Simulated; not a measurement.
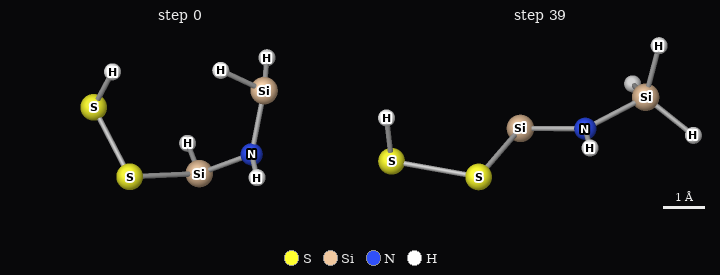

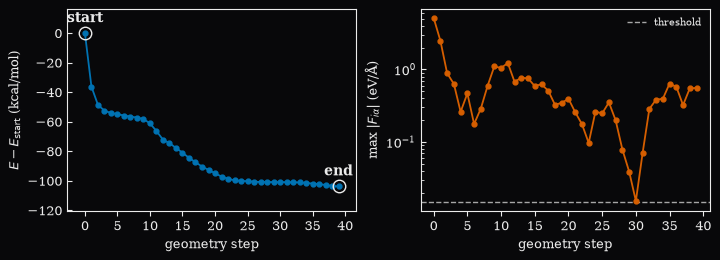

First and last geometry of a relaxation of Si2NH5S2, with the history of the run. Style: ball-and-stick. Shown at a tilt.

The run was meant to prepare an end point of a later path (torsion) calculation, from a guessed geometry; whether the relaxed structure still is that end point isn't judged here.

These are results of RKS PBE0/6-31G, not measurements. Settings: no spin polarisation; force threshold 0.015 eV/Å; at most 40 steps.

> Did the run converge, and what did it change?

The relaxation stopped without meeting its thresholds, so the last structure isn't shown to be converged. It used up its limit of 40 steps. The largest moves after the best rigid fit, 2.55 Å, are those of H atoms. By element the largest moves are H 2.55 Å, S 2.09 Å, Si 1.47 Å, N 0.90 Å. Some distances before and after: H–Si 1.421 → 3.243 Å, H–Si 3.301 → 1.499 Å, Si–Si 2.853 → 3.167 Å, S–S 1.988 → 2.219 Å. New bonds form: H–Si (3.30 → 1.50 Å). Bonds break: H–Si (1.42 → 3.24 Å). Bond angles that change, for instance: S–Si–N 105.4° → 93.7°, S–S–H 102.5° → 94.6°, Si–N–H 113.1° → 119.9°. Among other motions, groups turn about S–Si by about 60°. Over 39 geometry steps the energy falls by 103.7 kcal/mol. Largest force component: 5.1 eV/Å at the start, 0.56 eV/Å at the end.

```tsv
step	E − E(0), kcal/mol	largest force component, eV/Å
0	0.00	5.1386
1	-36.13	2.4925
2	-48.45	0.8872
3	-52.42	0.6325
4	-54.00	0.2610
5	-54.75	0.4682
6	-55.71	0.1772
7	-56.43	0.2894
8	-57.06	0.5943
9	-58.07	1.1027
10	-61.00	1.0502
12	-72.06	0.6767
13	-74.39	0.7697
15	-80.89	0.5910
16	-84.33	0.6264
18	-90.24	0.3261
19	-92.51	0.3469
21	-97.00	0.2576
22	-98.52	0.1764
24	-99.97	0.2623
25	-100.15	0.2482
27	-100.68	0.1990
28	-100.72	0.0788
30	-100.78	0.0154
31	-100.83	0.0706
33	-101.00	0.3834
34	-101.32	0.3943
36	-102.18	0.5770
37	-102.71	0.3228
39	-103.73	0.5566
```

Cost: the PBE0/6-31G relaxation behind this (10 atoms in its input) lasted 3.8 min of wall time on one thread of Arm Neoverse V1, with a peak memory of 0.18 GiB. The command was `dft run input.yaml --threads 1 --pin off --max-ram 2048MiB --backend cpu --events-out ev --progress --plain --runs-dir out`. The host was shared, so the time is rough. The program was a development build.
